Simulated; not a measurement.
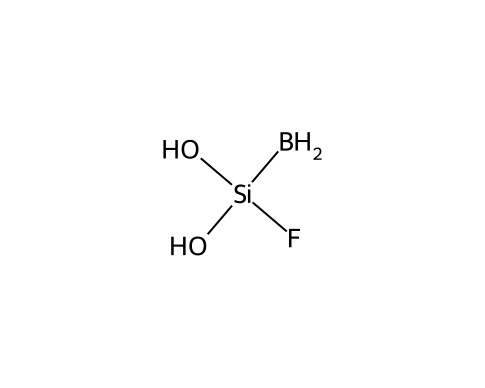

A structural formula.

> Transcribe the drawing into SMILES.

B[Si](O)(O)F

> Give the formula, hydrogens included.

BFH4O2Si.

> An optimisation with PBE0-D4/def2-TZVP gave a structure of which point group?

C1.

The parts below concern this one geometry. Atoms keep their numbers from picture to picture. The geometry was computed by an optimisation with PBE0-D4/def2-TZVP.

**Shape**

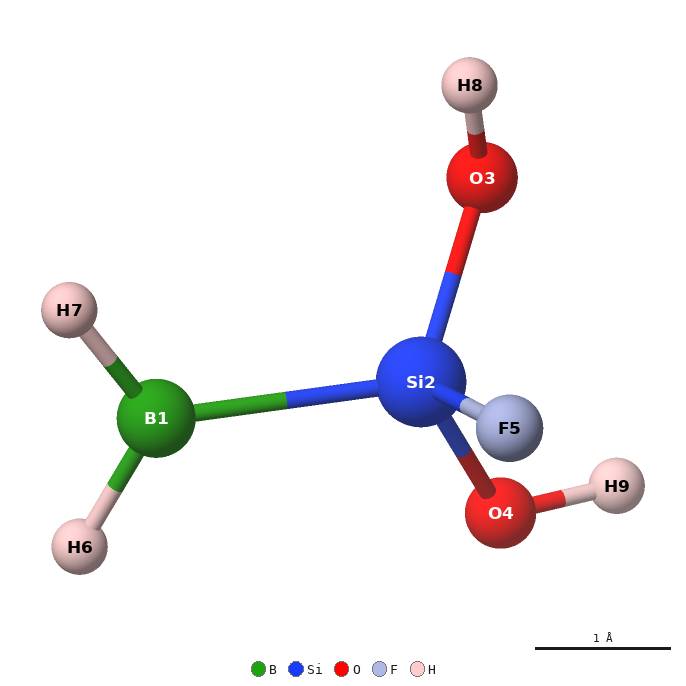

The atoms are numbered.

Estimate the angles Si2–B1–H6, Si2–B1–H7, B1–Si2–O3, B1–Si2–O4, B1–Si2–F5, O3–Si2–O4, O3–Si2–F5, O4–Si2–F5, Si2–O3–H8, Si2–O4–H9.

```tsv
angle	degrees
Si2–B1–H6	122.5
Si2–B1–H7	120.0
B1–Si2–O3	115.3
B1–Si2–O4	111.1
B1–Si2–F5	105.8
O3–Si2–O4	106.5
O3–Si2–F5	107.6
O4–Si2–F5	110.6
Si2–O3–H8	118.1
Si2–O4–H9	118.0
```

**Vibrations**

Harmonic vibrations computed with RKS PBE0-D4/def2-TZVP at a stationary point of the same level.

> List the wavenumbers.

21 modes: 61, 169, 186, 242, 256, 322, 356, 365, 631, 647, 792, 814, 864, 900, 937, 986, 1178, 2596, 2683, 3911, 3926 cm⁻¹.

**Electronic properties**

Level of theory: RKS PBE0-D4/def2-TZVPP.

> Estimate the HOMO energy (Kohn–Sham orbital).

−8.59 eV.

> Give the dispersion correction at this level.

−13.9 kJ/mol.

> Give the HOMO–LUMO gap at this level.

6.01 eV.

**Dipole moment**

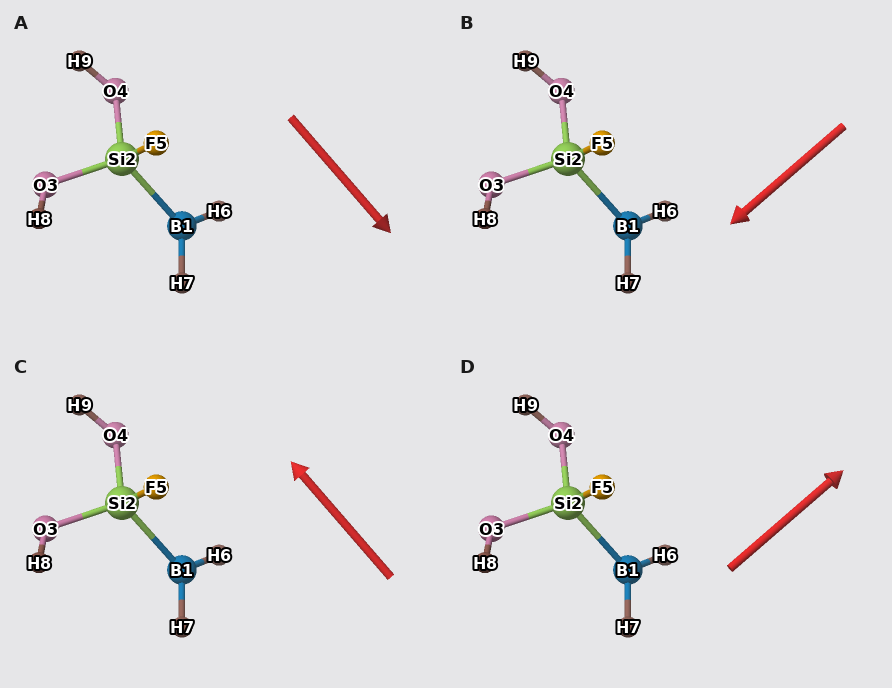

The same molecule four times, each with an arrow. Method: RKS PBE0-D4/def2-TZVP.

> Which arrow points along the dipole moment, from the negative to the positive end?

B. The dipole moment is 1.41 D; it points from the side of H6 to the side of H8 (the outermost atoms at the two ends).

Wall-clock times with 9 atoms in the input: PBE0-D4/def2-TZVPP single point, 3.6 s; PBE0-D4/def2-TZVP vibrational analysis, 2.1 min; PBE0-D4/def2-TZVP relaxation, 2.7 min. They ran on 2 threads of Arm Neoverse V2. Launch command: `dft run in.yaml --threads 2 --pin off --events-out ev --progress --plain --max-ram 4352MiB`. This isn't a like-for-like benchmark. The hosts were shared, and the program was a development build.
